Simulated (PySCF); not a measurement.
## Atomic calculation, with input and output: Pr²⁺

System: Pr²⁺, configuration 1s2 2s2 2p6 3s2 3p6 3d10 4s2 4p6 4d10 4f2 5s2 5p6 6s1, multiplicity 4.
Method: unrestricted TPSSh, ANO-RCC-VTZP, spin-free X2C-1e, Gaussian nucleus (PySCF).

**Input**
```python
from pyscf import gto, scf, dft, mp, cc
import basis_set_exchange as bse
mol = gto.M(atom="Pr 0 0 0", charge=2, spin=3, symmetry="D2h",
            basis=gto.basis.parse(bse.get_basis("ANO-RCC-VTZP", elements=["Pr"], fmt="nwchem")),
            nucmod="G")
mf = dft.UKS(mol, xc="TPSSH").sfx2c1e()
mf.irrep_nelec = {'Ag': (10, 9), 'B1g': (2, 2), 'B2g': (2, 2), 'B3g': (2, 2), 'B1u': (4, 4), 'B2u': (6, 4), 'B3u': (4, 4)}
mf.kernel()
```

The script is an equivalent of what the driver set up; the driver started from orbitals of its own, so the log can be shorter than this script's would be, and it computed the properties (radii, ⟨L²⟩, response) afterwards. It held the occupations shell by shell, which the script's counts by irreducible representation don't always enforce.

Hardware: 1 CPU thread, shared host.

**Output (extracts)**
```
damping factor = 0
level_shift factor = 0
DIIS = <class 'pyscf.scf.diis.CDIIS'>
diis_start_cycle = 1
diis_space = 10
diis_damp = 0
SCF conv_tol = 1e-09
SCF conv_tol_grad = None
number electrons alpha = 30  beta = 27
XC functionals = TPSSH
    V. N. Staroverov, G. E. Scuseria, J. Tao, and J. P. Perdew.,  J. Chem. Phys. 119, 12129 (2003)
cycle= 1 E= -9235.12003396283  delta_E= -0.0107  |g|= 0.0438  |ddm|= 0.123
cycle= 2 E= -9235.12046770613  delta_E= -0.000434  |g|= 0.0191  |ddm|= 0.122
cycle= 3 E= -9235.12049520381  delta_E= -2.75e-05  |g|= 0.00933  |ddm|= 0.161
cycle= 4 E= -9235.12025978355  delta_E= 0.000235  |g|= 0.00236  |ddm|= 0.0974
cycle= 5 E= -9235.12024951147  delta_E= 1.03e-05  |g|= 0.000478  |ddm|= 0.0229
cycle= 6 E= -9235.12024844624  delta_E= 1.07e-06  |g|= 0.000156  |ddm|= 0.00708
cycle= 7 E= -9235.12024833422  delta_E= 1.12e-07  |g|= 6.3e-06  |ddm|= 0.00167
cycle= 8 E= -9235.12024833426  delta_E= -3.46e-11  |g|= 2.4e-06  |ddm|= 3.39e-05
converged SCF energy = -9235.12024833426  <S^2> = 3.7507327  2S+1 = 4.0003663
```

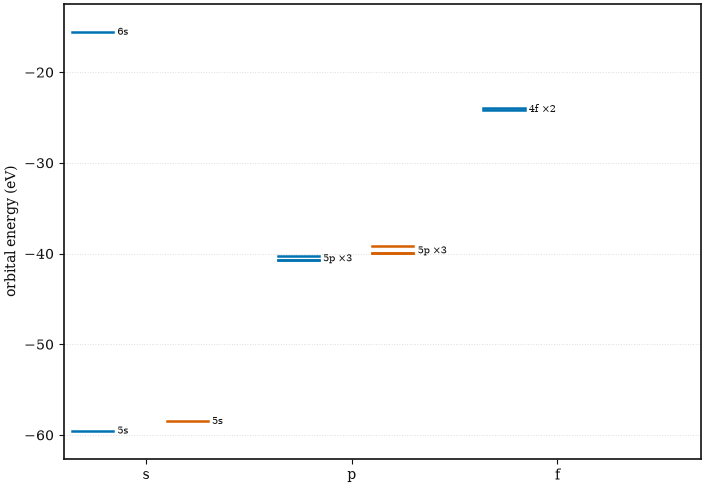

**Figure 1.** Orbital energies of the mean field, from the top down to −59.5 eV, by angular momentum, α spin at the left of each column and β at the right; ×n counts the orbitals under one label. Empty levels that the record names by l alone aren't drawn. The highest filled orbital is 6s α at −15.6 eV, the lowest empty one f α at −21.4 eV.

**Key numbers**

- outcome: converged
- total energy: −9235.1202 hartree
- ⟨S²⟩: 3.751
- ⟨L²⟩: 24.01
- SCF iterations: 8
- CPU time: 7.6 s (integrals apart)

**Notes**

The driver held the occupations shell by shell, and empty f and d levels lie below the filled 6s. The script shown fixes the counts by irreducible representation only, so by itself it can fall to another configuration. This is not the ground configuration of the species. ⟨L²⟩ departs from that of the intended term, so the determinant mixes terms.
